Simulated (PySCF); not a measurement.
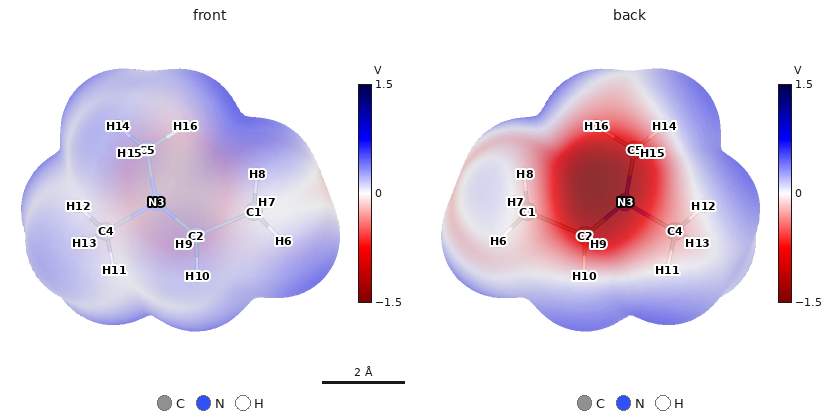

Figure. C₄H₁₁N. The molecular electrostatic potential painted on the density surface at 0.001 e/bohr³, seen from the front and from behind; red is negative and blue positive.

Geometry: PBE0-D3(BJ)/def2-SVP.

Level of theory: WP04/pcSseg-1, SCF density, in a chloroform solvent model, non-relativistic (PySCF 2.14.0).

```json
{"atom": "C", "x (Å)": "1.9816", "y (Å)": "0.2804", "z (Å)": "0.1982"}
{"atom": "C", "x (Å)": "0.7577", "y (Å)": "-0.6018", "z (Å)": "0.0293"}
{"atom": "N", "x (Å)": "-0.4234", "y (Å)": "0.1105", "z (Å)": "-0.4104"}
{"atom": "C", "x (Å)": "-1.4648", "y (Å)": "-0.7846", "z (Å)": "-0.8408"}
{"atom": "C", "x (Å)": "-0.9082", "y (Å)": "1.0716", "z (Å)": "0.5458"}
{"atom": "H", "x (Å)": "2.8704", "y (Å)": "-0.3358", "z (Å)": "0.4027"}
{"atom": "H", "x (Å)": "2.1630", "y (Å)": "0.8605", "z (Å)": "-0.7198"}
{"atom": "H", "x (Å)": "1.8782", "y (Å)": "0.9884", "z (Å)": "1.0345"}
{"atom": "H", "x (Å)": "0.5668", "y (Å)": "-1.1614", "z (Å)": "0.9775"}
{"atom": "H", "x (Å)": "0.9784", "y (Å)": "-1.3680", "z (Å)": "-0.7324"}
{"atom": "H", "x (Å)": "-1.0910", "y (Å)": "-1.4503", "z (Å)": "-1.6344"}
{"atom": "H", "x (Å)": "-2.3105", "y (Å)": "-0.2126", "z (Å)": "-1.2535"}
{"atom": "H", "x (Å)": "-1.8637", "y (Å)": "-1.4282", "z (Å)": "-0.0218"}
{"atom": "H", "x (Å)": "-1.7716", "y (Å)": "1.6116", "z (Å)": "0.1276"}
{"atom": "H", "x (Å)": "-1.2337", "y (Å)": "0.6089", "z (Å)": "1.5074"}
{"atom": "H", "x (Å)": "-0.1369", "y (Å)": "1.8196", "z (Å)": "0.7787"}
```

**Which sites attract a positive test charge, and which a negative one?**

A positive charge is drawn to the negative regions and a negative charge to the positive ones. The most negative region (about −1.4 V, or −32 kcal/mol for a unit charge) lies over N3, the most positive (about +0.4 V, or +9 kcal/mol for a unit charge) over the H atoms. N3 is a likely acceptor of a hydrogen bond.

**What dipole moment does the calculation give?**

Its dipole moment is 0.69 D.

Timing: the WP04/pcSseg-1 NMR shielding run behind this (16 atoms in its input) took 20 s of wall time on one thread of AMD EPYC 7B13, with a peak memory of 0.79 GiB. The host was shared with other jobs, which can slow a run.
